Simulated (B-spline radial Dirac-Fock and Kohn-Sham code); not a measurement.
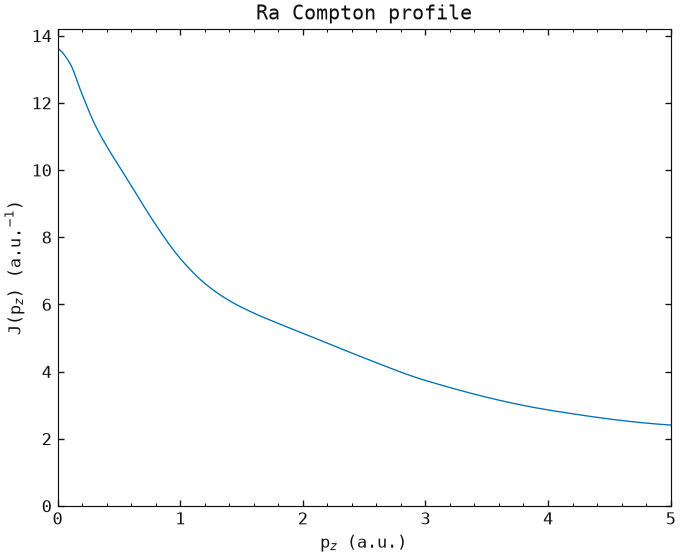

The total Compton profile J(pz). The figure is for the radium atom ([Rn] 6d1 7s1), which is not the ground configuration. Level of theory: the impulse approximation on the Dirac–Fock momentum density (average of configuration); calculated with a radial B-spline solver.

What is the half width at half maximum?

About 1.2 a.u.
